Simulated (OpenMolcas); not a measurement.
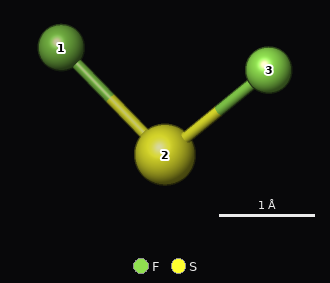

Fig. 1: The input geometry (ball-and-stick view, seen at a tilt; atoms are numbered from 1 in the order of the input).

## SF2: excited-state calculation (part 1 of 3)

SF2 (sulfur difluoride), computed with CASPT2/ANO-XS-VDZ, DKH2 (OpenMolcas 26.06).

The geometry comes from this level: PBE0-D4/def2-TZVP.

What the program printed:
```
--- Start Module: gateway ---

                                              &GATEWAY

                       available to each process: 1.9 GB of memory, 1 thread

++    Symmetry information:
      ---------------------

                    Character Table for C1

                             E
                    a        1  x, y, xy, Rz, z, xz, Ry, yz, Rx, I
--

++    Basis set information:
      ----------------------

      Basis set label: F.ANO-XS...3S2P.

      Electronic valence basis set:
      ------------------
      Associated Effective Charge   9.000000 au
      Associated Actual Charge      9.000000 au
      Nuclear Model: Finite nucleus - Gaussian distribution
        Gaussian exponent, Xi/bohr**(-2):  5.35469E+08

      Shell  nPrim  nBasis  Cartesian Spherical Contaminant
         s       8       3        X
         p       4       2        X

      Basis set label: S.ANO-XS...4S3P.

      Electronic valence basis set:
      ------------------
      Associated Effective Charge  16.000000 au
      Associated Actual Charge     16.000000 au
      Nuclear Model: Finite nucleus - Gaussian distribution
        Gaussian exponent, Xi/bohr**(-2):  4.04080E+08

      Shell  nPrim  nBasis  Cartesian Spherical Contaminant
         s      11       4        X
         p       7       3        X

      Basis set label: F.ANO-XS...3S2P.

      Electronic valence basis set:
      ------------------
      Associated Effective Charge   9.000000 au
      Associated Actual Charge      9.000000 au
      Nuclear Model: Finite nucleus - Gaussian distribution
        Gaussian exponent, Xi/bohr**(-2):  5.35469E+08

      Shell  nPrim  nBasis  Cartesian Spherical Contaminant
         s       8       3        X
         p       4       2        X
--

++    Molecular structure info:
      -------------------------

                    ************************************************
                    **** Cartesian Coordinates / bohr, angstrom ****
                    ************************************************

     Center  Label                x              y              z                     x              y              z
        1      F1               0.831744       2.109785       0.690506              0.440140       1.116450       0.365400
        2      S2              -1.137596       0.239107      -0.595736             -0.601990       0.126530      -0.315250
        3      F3               0.305833      -2.348873      -0.094770              0.161840      -1.242970      -0.050150

                    ***************************************
                    *    InterNuclear Distances / bohr    *
                    ***************************************

               1 F1            2 S2            3 F3
    1 F1       0.000000
    2 S2       3.005354        0.000000
    3 F3       4.557726        3.005345        0.000000

                    *******************************************
                    *    InterNuclear Distances / angstrom    *
                    *******************************************

               1 F1            2 S2            3 F3
    1 F1       0.000000
    2 S2       1.590365        0.000000
    3 F3       2.411845        1.590360        0.000000
--

            Nuclear Potential Energy            113.60114102 au

--- Stop Module: gateway /rc=_RC_ALL_IS_WELL_ ---

--- Start Module: seward ---

                                              &SEWARD

                       available to each process: 1.9 GB of memory, 1 thread

               SEWARD will generate:
                  Multipole Moment integrals up to order  2
                  Kinetic Energy integrals
                  Nuclear Attraction integrals (finite nuclei - Gaussian type)
                  One-Electron Hamiltonian integrals
                  Velocity integrals
                  Relativistic Douglas-Kroll-Hess integrals:
                    - Parametrization         : EXP
                    - DKH order of Hamiltonian: 2
                    - DKH order of Properties : 0
                         - multipole moment operators
                         - electric potential operators
                         - contact operators
                  Orbital angular momentum around ( -0.2109   0.0443  -0.1105 )
                  Velocity quadrupole around ( -0.2109   0.0443  -0.1105 )
                  Two-Electron Repulsion integrals

                   Integrals are discarded if absolute value <: 1.00E-14
                   Integral cutoff threshold is set to       <: 1.00E-16

            Nuclear Potential Energy            113.60114102 au

      Basis set specifications :
      Symmetry species         a
      Basis functions           31

--- Stop Module: seward /rc=_RC_ALL_IS_WELL_ ---

--- Start Module: rasscf ---

                                              &RASSCF

                       available to each process: 1.9 GB of memory, 1 thread

      Header of the ONEINT file:
      --------------------------

      OrdInt status: non-squared

      Cartesian coordinates in angstrom:
      -----------------------------------------------------
      No.  Label        X            Y            Z
      -----------------------------------------------------
       1   F1         0.44014000   1.11645000   0.36540000
       2   S2        -0.60199000   0.12653000  -0.31525000
       3   F3         0.16184000  -1.24297000  -0.05015000
      -----------------------------------------------------
      Nuclear repulsion energy =  113.60114102

++    Wave function specifications:
      -----------------------------

      Number of closed shell electrons          24
      Number of electrons in active shells      10
      Max number of holes in RAS1 space          0
      Max nr of electrons in RAS3 space          0
      Number of inactive orbitals               12
      Number of active orbitals                  7
      Number of secondary orbitals              12
      Spin quantum number                      0.0
      State symmetry                             1
--

++    Orbital specifications:
      -----------------------

      Symmetry species                           1
                                                 a
      Frozen orbitals                            0
      Inactive orbitals                         12
      Active orbitals                            7
      RAS1 orbitals                              0
      RAS2 orbitals                              7
      RAS3 orbitals                              0
      Secondary orbitals                        12
      Deleted orbitals                           0
      Number of basis functions                 31
--

++    CI expansion specifications:
      ----------------------------

      Number of CSFs                           196
      Number of spin combinations              231
      Number of determinants                   441
      Number of root(s) required                 3
      Root chosen for geometry opt.              3
      CI roots used                              1     2     3
      weights                                0.333 0.333 0.333
      highest root included in the CI            3
      max. size of the explicit Hamiltonian    196
--

++    Optimization specifications:
      ----------------------------

      RASSCF algorithm: Conventional
      Maximum number of macro iterations       200
      Maximum number of SX iterations          100
      Threshold for RASSCF energy            1.000E-08
      Threshold for max MO rotation          1.000E-01
      Threshold for max BLB element          1.000E-04
      Level shift parameter                  5.000E-01
      Make Quasi-Newton update
--

      The MO-coefficients are taken from the file:
      step2.RasOrb
      Title: RASSCF average (pseudo-natural) orbitals

      Total molecular charge    0.00

      ************************************************************************************************************************
      *                                            Wave function control section                                             *
      ************************************************************************************************************************

                                         RASSCF iterations: Energy and convergence statistics
                                         ----------------------------------------------------

          iter iter root      energy       change     param      element    value   shift minimum  type update hh:mm:ss
 Nr of preliminary CI iterations:   1
        1   1    4    0  -597.37182916    0.00E+00  -1.61E-04    8  31 1  6.85E-06   0.00   0.00    SX    NO    0:00:00
        2   1    4    0  -597.37182916   -7.92E-10  -1.35E-04   11  19 1 -1.85E-06   0.00   0.00    SX    NO    0:00:00
        3   1    4    0  -597.37182916   -4.12E-10   1.12E-04   11  19 1 -1.24E-06   0.00   0.00    SX    NO    0:00:00
        4   1    4    0  -597.37182916   -2.69E-10  -9.37E-05   11  17 1  9.93E-07   0.00   0.00    SX    NO    0:00:00
      Convergence after  4 iterations
        5   1    4    0  -597.37182916   -1.80E-10  -9.37E-05   11  17 1  8.24E-07   0.00   0.00    SX    NO    0:00:00

      ************************************************************************************************************************
                                                      Wave function printout:
                       occupation of active orbitals, and spin coupling of open shells (u,d: Spin up or down)
      ************************************************************************************************************************

      Note: transformation to natural orbitals
      has been made, which may change the order of the CSFs.

      printout of CI-coefficients larger than  0.05 for root  1
      energy=    -597.508937
      conf/sym  1111111     Coeff  Weight
             1  2222200  -0.97844 0.95734
             6  2220220   0.11738 0.01378
            68  u22u2dd   0.05461 0.00298
            85  2202202   0.11198 0.01254

      printout of CI-coefficients larger than  0.05 for root  2
      energy=    -597.326305
      conf/sym  1111111     Coeff  Weight
             2  2222ud0  -0.85949 0.73872
             7  2222u0d  -0.46306 0.21443
            14  2220u2d  -0.06936 0.00481
            33  22u2d02   0.05800 0.00336
            43  2u2d220  -0.09739 0.00948
            44  2u2220d   0.05370 0.00288
            48  2u2u2dd  -0.05100 0.00260
            86  2202ud2   0.08674 0.00752

      printout of CI-coefficients larger than  0.05 for root  3
      energy=    -597.280246
      conf/sym  1111111     Coeff  Weight
             2  2222ud0  -0.45175 0.20408
             5  222ud20   0.06871 0.00472
             7  2222u0d   0.85553 0.73193
            14  2220u2d   0.08470 0.00717
            25  22u2dud  -0.05426 0.00294
            33  22u2d02  -0.09597 0.00921
            41  2u222d0  -0.08646 0.00748
            43  2u2d220  -0.08210 0.00674
            46  2u2d2ud   0.06994 0.00489
            48  2u2u2dd   0.05808 0.00337
            86  2202ud2   0.06809 0.00464

      Natural orbitals and occupation numbers for root  1
      sym 1:   1.993302   1.999747   1.970405   1.959709   1.993232   0.039305   0.044301

      Natural orbitals and occupation numbers for root  2
      sym 1:   1.995042   1.980525   1.977868   1.964621   1.018901   1.006220   0.056823

      Natural orbitals and occupation numbers for root  3
      sym 1:   1.993633   1.972447   1.977051   1.957335   1.027115   0.071033   1.001387

      ************************************************************************************************************************
      *                                                    Final results                                                     *
      ************************************************************************************************************************

++    Final optimization conditions:
      ------------------------------

      Average CI energy                            -597.37182916
      RASSCF energy for state  3                   -597.28024564
      Super-CI energy                                -0.00000000
      RASSCF energy change                           -0.00000000
      Max change in MO coefficients              -7.984E-05
      Max non-diagonal density matrix element    -9.367E-05
      Maximum BLB matrix element                  8.244E-07
      (orbital pair  11,  17 in symmetry   1)
      Norm of electronic gradient            8.712E-02
--

      Final state energy(ies):
      ------------------------

::    RASSCF root number  1 Total energy:   -597.50893733
::    RASSCF root number  2 Total energy:   -597.32630451
::    RASSCF root number  3 Total energy:   -597.28024564
      Von Neumann Entropy (Root   1) =  0.29300

      Mulliken population analysis for root number:  1
      -----------------------------------------------

++    Molecular charges:
      ------------------

      Mulliken charges per centre
      ---------------------------

                F1      S2      F3
      Total    9.4539 15.1333  9.4129

      N-E     -0.4539  0.8667 -0.4129

      Total electronic charge=   34.000000

      Total            charge=   -0.000000
--

      Expectation values of various properties for root number:  1
      -----------------------------------------------------------

++    Molecular properties:
      ---------------------

      Charge (e):
                      =   -0.0000
      Dipole Moment (debye):
      Origin of the operator (angstrom)=   -0.1116    0.0235   -0.0585
                   X= -1.6720E+00               Y=  1.5857E-01               Z= -8.9713E-01           Total=  1.9041E+00
      Quadrupole Moment (debye*angstrom):
      Origin of the operator (angstrom)=   -0.1116    0.0235   -0.0585
                  XX= -2.1952E+01              XY= -5.0177E-01              XZ=  4.0738E-01              YY= -2.4346E+01
                  YZ= -4.4719E-01              ZZ= -2.2626E+01
      In traceless form (debye*angstrom)
                  XX=  1.5340E+00              XY= -7.5265E-01              XZ=  6.1108E-01              YY= -2.0571E+00
                  YZ= -6.7078E-01              ZZ=  5.2308E-01
--

      LoProp population analysis for root number:  1
      -----------------------------------------------

++    LoProp analysis:
      ----------------

++    Static properties:
      ------------------

      LoProp Charges per center

                   F1       S2       F3
      Nuclear      9.0000  16.0000   9.0000
      Electronic  -9.3892 -15.2589  -9.3519

      Total       -0.3892   0.7411  -0.3519
--

      Natural Bond Order analysis for root number:  1
```

Run time: the OpenMolcas run behind this (3 atoms in its input) took 3.6 s of wall time on one thread of Arm Neoverse V2. The command was `pymolcas step3.input > step3.log`. The host was shared, so the time is rough.
